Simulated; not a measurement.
**Be2Rh: a trial structure relaxed**

Where does Be2Rh go from the start given, Fe2P type (P-62m, No. 189)?

Program: an electronic-structure code. Level of theory: DFT PBE, scalar-relativistic, plane waves, PAW. These are calculated values, not measurements.

### Step 1. The system as given

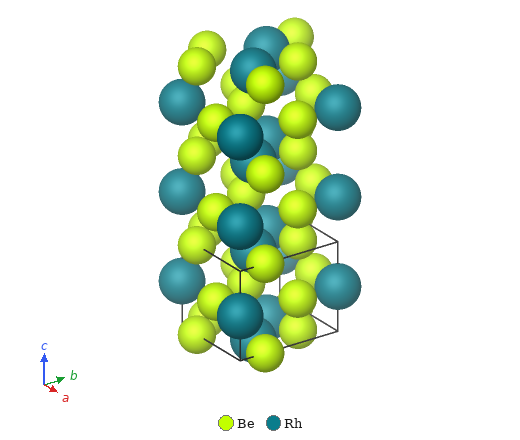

Start, viewed slightly off an axis; beryllium green, rhodium blue. 1×1×3 cells are drawn. Atoms on the faces are drawn again on the opposite ones.

As a file:

```cif
data_structure
_symmetry_space_group_name_H-M 'P 1'
_symmetry_Int_Tables_number 1
_cell_length_a 5.2334
_cell_length_b 5.2334
_cell_length_c 3.0606
_cell_angle_alpha 90.000
_cell_angle_beta 90.000
_cell_angle_gamma 120.000
_cell_volume 72.59
loop_
_atom_site_label
_atom_site_type_symbol
_atom_site_fract_x
_atom_site_fract_y
_atom_site_fract_z
_atom_site_occupancy
Be1 Be 0.25600 0.00000 0.00000 1
Be2 Be 0.74399 0.74399 0.00000 1
Be3 Be 0.00000 0.25600 0.00000 1
Be4 Be 0.58901 0.00000 0.50000 1
Be5 Be 0.41099 0.41099 0.50000 1
Be6 Be 0.00000 0.58901 0.50000 1
Rh1 Rh 0.33333 0.66667 0.00000 1
Rh2 Rh 0.66667 0.33333 0.00000 1
Rh3 Rh 0.00000 0.00000 0.50000 1
```

### Step 2. Probe: one point at the start

The input, input.yaml:

```yaml
crystal:
  lattice:
    - [5.2333867936, 0.0, 0.0]
    - [-2.6166933969, 4.5322459112, 0.0]
    - [0.0, 0.0, 3.060601009]
  atoms:
    - { symbol: Be, position: [0.256005, 0.0, 0.0] }
    - { symbol: Be, position: [0.743995, 0.743995, 0.0] }
    - { symbol: Be, position: [0.0, 0.256005, 0.0] }
    - { symbol: Be, position: [0.589005, 0.0, 0.5] }
    - { symbol: Be, position: [0.410995, 0.410995, 0.5] }
    - { symbol: Be, position: [0.0, 0.589005, 0.5] }
    - { symbol: Rh, position: [0.3333333333, 0.6666666667, 0.0] }
    - { symbol: Rh, position: [0.6666666667, 0.3333333333, 0.0] }
    - { symbol: Rh, position: [0.0, 0.0, 0.5] }
basis:
  ecutwfc: 420
kpoints:
  mp_grid: { grid: [6, 6, 6] }
hamiltonian:
  xc: pbe
scf:
  occupations: { method: gaussian, width: 0.1 }
  lower_state_search: "off"
output:
  forces: true
  stress: true
  eigenvalues: true
```

Run with:

```console
> dft run input.yaml --threads 1 --pin off --max-ram 2560MiB --backend cpu --events-out ev --progress --plain --runs-dir out
```

The log of the run, shortened:

```text
Warning: RAYON_NUM_THREADS=1 ignored (pool sized by the plan → 1); use --threads N
[...]
Pseudopotentials: kind: paw
Pseudopotential: Be, paw, valence charge 2, recommended cutoff 420 eV (normal), Be.paw
Pseudopotential: Rh, paw, valence charge 17, recommended cutoff 420 eV (normal), Rh.paw
Functional definition: PBE
[...]
Crystal: 9 atoms, lattice volume = 72.594 Å³
Basis set: ecut = 420 eV, 1409 PW (Γ), exchange–correlation on 72×72×48 points (8 copies of the dense FFT grid, shifted against one another)
Bands: 41, of which v1, the nominal top of the filled ones, is band 32 counted from 1 (31 counted from 0)
Symmetry: 12 space group operations
Space group: P-62m (ITA 189), of the structure as read, at distance tolerance 4.2e-5 Å
[...]
Entropy (-TS):   -0.020758 eV (-2.306 meV/atom)
Fermi energy:    18.461468 eV
[...]
--- Forces (eV/Å), atoms counted from 1 ---
  atom   1  Be    -0.79931362    -0.00000000     0.00000000
  atom   2  Be     0.39965681     0.69222590     0.00000000
  atom   3  Be     0.39965681    -0.69222590     0.00000000
  atom   4  Be    -0.51493348    -0.00000000     0.00000000
  atom   5  Be     0.25746674     0.44594548     0.00000000
  atom   6  Be     0.25746674    -0.44594548     0.00000000
  atom   7  Rh     0.00000000    -0.00000000     0.00000000
  atom   8  Rh     0.00000000     0.00000000     0.00000000
[...]
--- Stress (GPa, compression-positive) ---
       85.566628      -0.000000       0.000000
       -0.000000      85.566628       0.000000
        0.000000       0.000000      78.173772
  P = ⅓ Tr σ = 83.1023 GPa (831.023 kbar)
--- Band table (eV; the first three rows and the last of 28) ---
[...]
```

It took 3.6 s on 1 thread of Intel Xeon 6975P-C (Granite Rapids), shared host; peak memory 0.38 GiB.

Read-out: pressure 83.1 GPa, largest force 0.80 eV/Å, gap on this mesh none (metal). Stress or forces are large, so a loose relaxation on a coarse mesh comes first.

[end of part 1 of 3]
